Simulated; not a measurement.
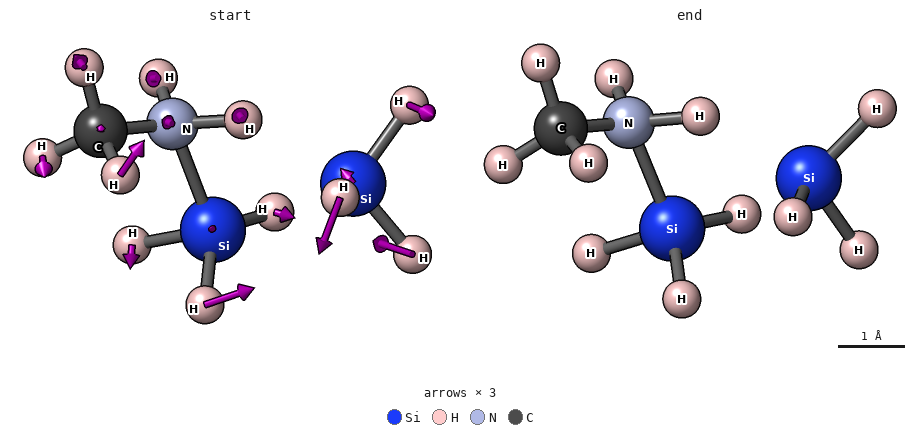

The structure of CH$_{11}$NSi$_{2}$ before (left) and after (right) a constrained relaxation, at one scale. The purple arrows give the displacements, magnified 3 times.

Style: ball-and-stick. Shown from a free direction.

The reaction that was planned forms Si1–N7, Si2–H6 and breaks Si1–Si2, H6–N7 (atoms numbered from 1 in input order).

All numbers below come from RKS PBE0-D4/def2-SVP.

Input
```yaml
crystal:
  periodic: [false, false, false]
  atoms:
    - {symbol: Si, position_ang: [-1.167500, 0.375900, -0.673700]}
    - {symbol: Si, position_ang: [0.407600, -2.000400, -0.780900]}
    - {symbol: H, position_ang: [-1.073600, 0.351300, -2.124800]}
    - {symbol: H, position_ang: [-1.992400, -0.406800, 0.233700]}
    - {symbol: H, position_ang: [-1.858500, 1.707600, -0.505400]}
    - {symbol: H, position_ang: [0.868800, -0.117900, -0.237000]}
    - {symbol: N, position_ang: [0.457800, 0.974900, 0.051100]}
    - {symbol: C, position_ang: [0.450900, 1.243500, 1.477200]}
    - {symbol: H, position_ang: [0.616300, -2.737000, 0.483100]}
    - {symbol: H, position_ang: [-0.565800, -2.821600, -1.512000]}
    - {symbol: H, position_ang: [1.670900, -2.236100, -1.511000]}
    - {symbol: H, position_ang: [0.860800, 1.764900, -0.446100]}
    - {symbol: H, position_ang: [1.445500, 1.505400, 1.840700]}
    - {symbol: H, position_ang: [-0.238000, 2.053700, 1.717200]}
    - {symbol: H, position_ang: [0.117200, 0.342600, 1.987900]}
basis:
  gaussian: {orbitals: def2-SVP}
hamiltonian: {xc: pbe0, dispersion: d4}
relax: {f_tol: 0.04, max_steps: 150, escape_saddle: false, constraints: [{distance: [0, 6]}, {distance: [1, 5]}, {distance: [0, 1]}, {distance: [5, 6]}]}
```

Run as
```bash
dft run in.yaml --threads 8 --pin off --events-out ev --progress --plain --max-ram 19148MiB
```

### Summarise the run.

After 10 geometry steps the energy has fallen by 4.72 kcal/mol. The largest force component left free by the constraints goes from 0.67 to 0.038 eV/Å. The forces were under the threshold at step 7 (counted from 0), but the run went on from there. The atom that moves furthest after the best rigid fit is H10 (0.36 Å). Largest moves by element: H 0.36 Å, Si 0.11 Å, N 0.09 Å, C 0.04 Å. Among the contacts that change: Si2–H10 1.468 → 1.514 Å, Si2–H11 1.478 → 1.516 Å, Si1–H4 1.455 → 1.486 Å, Si1–H3 1.454 → 1.482 Å. Bond angles that change, for instance: H3–Si1–H4 130.5° → 119.9°, H3–Si1–H5 99.0° → 105.7°, H4–Si1–H5 98.4° → 104.8°. Cost: 14 s on 8 threads of Arm Neoverse V1, with other jobs on the host.
